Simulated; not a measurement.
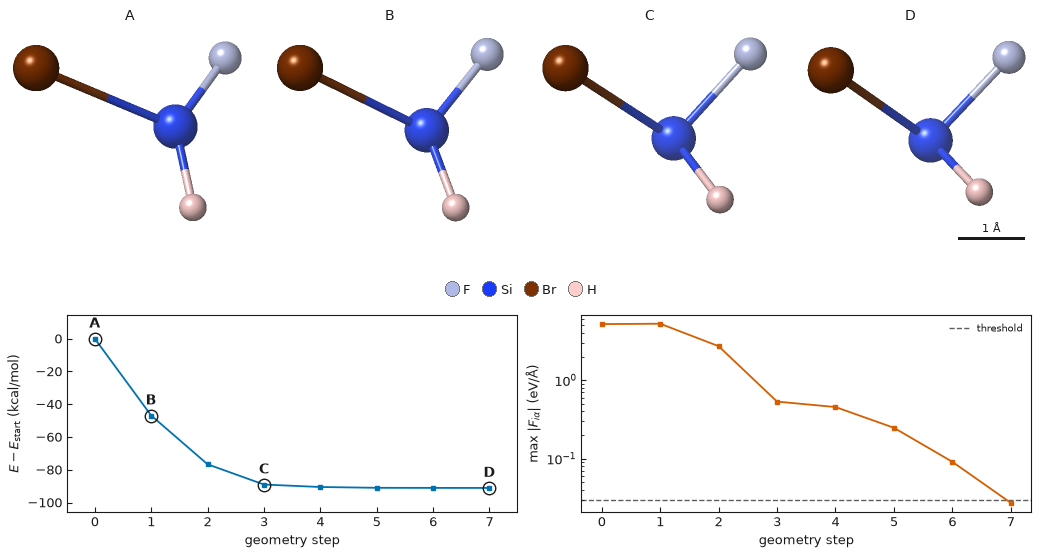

Frames of a relaxation of SiHBrF (charge −1), marked on the history of the run. Style: ball-and-stick. Shown at a tilt.

Computed with RKS PBE-D4/def2-SVPD.

The input:
```yaml
crystal:
  periodic: [false, false, false]
  atoms:
    - {symbol: F, position_ang: [-1.259245, -0.434801, 1.073734]}
    - {symbol: Si, position_ang: [-0.374106, 0.069077, -0.080551]}
    - {symbol: Br, position_ang: [2.116590, -0.630982, 0.065298]}
    - {symbol: H, position_ang: [-0.483239, 0.996706, -1.058482]}
basis:
  gaussian: {orbitals: def2-SVPD}
total_charge: -1
hamiltonian: {xc: pbe, dispersion: d4}
relax: {f_tol: 0.03, max_steps: 250}
```

Command:
```bash
dft run in.yaml --threads 2 --pin off --events-out ev --progress --plain --max-ram 4352MiB
```

> What happens along the run?

After 7 geometry steps the energy has fallen by 91.1 kcal/mol. The largest force component goes from 5.2 to 0.027 eV/Å. The largest move after the best rigid fit is that of Si2, 0.63 Å. Largest moves by element: Si 0.63 Å, H 0.31 Å, F 0.29 Å, Br 0.23 Å. Near-neighbour distances that change, for instance: Si2–H4 1.352 → 1.569 Å, F1–Si2 1.539 → 1.740 Å, Si2–Br3 2.591 → 2.487 Å. Bond angles that change, for instance: F1–Si2–H4 136.1° → 94.7°, F1–Si2–Br3 115.0° → 98.3°, Br3–Si2–H4 107.7° → 91.1°. Cost: 12 s on 2 threads of Arm Neoverse V2, on a shared host. From step 0 to 1: Si2 moves most (0.19 Å), energy −46.9 kcal/mol. From step 1 to 3: Si2 moves most (0.39 Å), energy −42.1 kcal/mol. From step 3 to 7: H4 moves most (0.11 Å), energy −2.08 kcal/mol.
